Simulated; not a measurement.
# C2H9AlS: the cost of one run

Program: an electronic-structure code, Gaussian basis. Level of theory: PBE0-D4/def2-SVP. These are calculated values, not measurements.

23 further runs of the same task are left out: 1 that didn't finish, 22 set aside as unsound or not needed.

### 1 Where the work starts

The first end: 13 atoms, charge 0, spin multiplicity 1.

Atoms are counted from 1 here; the program's logs count them from 0.

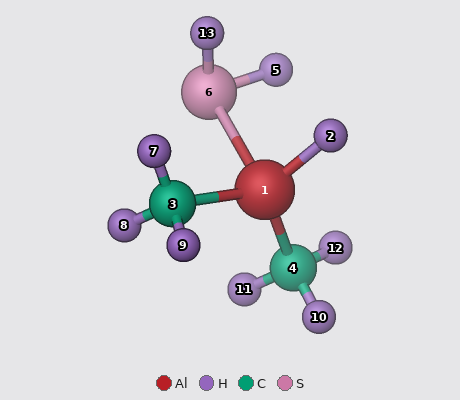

Start geometry, drawn with aluminium red, hydrogen purple, carbon teal, sulfur pink; atoms are numbered from 1 in the order of the file.

As a file:

```xyz
13

Al    0.4063   -0.3383   -0.2578
H     1.8900   -0.2654   -0.8659
C     0.1827   -1.1153    1.5379
C    -1.1076   -0.3348   -1.5173
H     0.7347    2.6483   -0.7185
S     0.2662    2.1447    0.4357
H     0.9822   -0.8306    2.2293
H    -0.7721   -0.8423    1.9986
H     0.2003   -2.2097    1.4782
H    -1.2411   -1.3346   -1.9464
H    -2.0549   -0.0713   -1.0361
H    -0.9596    0.3464   -2.3614
H     1.4729    2.2027    1.0238
```

The second end:

```xyz
13

Al   -0.28281    0.33076    0.10566
H     1.92767   -0.25504   -1.09484
C     0.28395   -0.87929    1.52704
C    -1.22933   -0.20994   -1.50918
H     1.96562    0.49040   -1.00634
S    -0.05997    2.50210    0.40523
H     1.17013   -0.51551    2.05387
H    -0.51068   -0.98824    2.27311
H     0.50441   -1.88057    1.14566
H    -0.85605   -1.15990   -1.90300
H    -2.29496   -0.35018   -1.29764
H    -1.15463    0.53871   -2.30204
H     0.53665    2.37661    1.60247
```

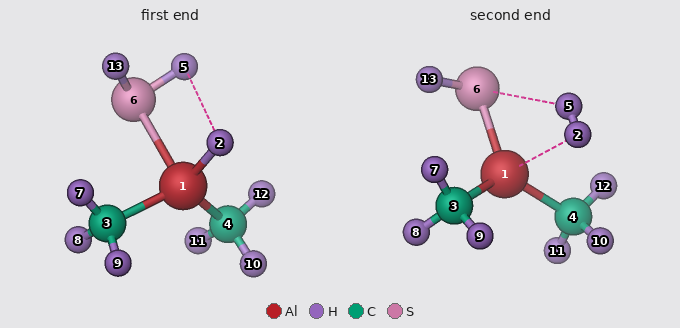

The two ends; dashed lines mark the contacts followed along the path.

### 2 The band at PBE0-D4/def2-SVP

File neb/in.yaml:

```yaml
crystal:
  periodic: [false, false, false]
  atoms:
    - {symbol: Al, position_ang: [0.406258, -0.338266, -0.257789]}
    - {symbol: H, position_ang: [1.889958, -0.265419, -0.865948]}
    - {symbol: C, position_ang: [0.182711, -1.115300, 1.537901]}
    - {symbol: C, position_ang: [-1.107552, -0.334755, -1.517331]}
    - {symbol: H, position_ang: [0.734739, 2.648292, -0.718495]}
    - {symbol: S, position_ang: [0.266178, 2.144695, 0.435734]}
    - {symbol: H, position_ang: [0.982175, -0.830574, 2.229313]}
    - {symbol: H, position_ang: [-0.772103, -0.842277, 1.998596]}
    - {symbol: H, position_ang: [0.200334, -2.209712, 1.478237]}
    - {symbol: H, position_ang: [-1.241130, -1.334556, -1.946431]}
    - {symbol: H, position_ang: [-2.054914, -0.071333, -1.036134]}
    - {symbol: H, position_ang: [-0.959556, 0.346364, -2.361442]}
    - {symbol: H, position_ang: [1.472903, 2.202744, 1.023791]}
basis:
  gaussian: {orbitals: def2-SVP}
hamiltonian: {xc: pbe0, dispersion: d4}
neb:
  images: 5
  climbing: true
  max_iterations: 40
  initial_path: idpp
  final_atoms:
    - {symbol: Al, position_ang: [-0.282806, 0.330759, 0.105657]}
    - {symbol: H, position_ang: [1.927673, -0.255039, -1.094841]}
    - {symbol: C, position_ang: [0.283952, -0.879290, 1.527038]}
    - {symbol: C, position_ang: [-1.229329, -0.209945, -1.509179]}
    - {symbol: H, position_ang: [1.965618, 0.490401, -1.006344]}
    - {symbol: S, position_ang: [-0.059970, 2.502099, 0.405230]}
    - {symbol: H, position_ang: [1.170125, -0.515514, 2.053874]}
    - {symbol: H, position_ang: [-0.510680, -0.988243, 2.273108]}
    - {symbol: H, position_ang: [0.504408, -1.880565, 1.145663]}
    - {symbol: H, position_ang: [-0.856051, -1.159896, -1.902998]}
    - {symbol: H, position_ang: [-2.294962, -0.350184, -1.297641]}
    - {symbol: H, position_ang: [-1.154627, 0.538713, -2.302038]}
    - {symbol: H, position_ang: [0.536647, 2.376606, 1.602472]}
```

The run is started by

```
> dft run in.yaml --threads 4 --pin off --events-out ev --progress --plain --max-ram 9574MiB
```

**Question.** How long does this run take on 4 threads of Arm Neoverse V1, shared host?

About 2 min.
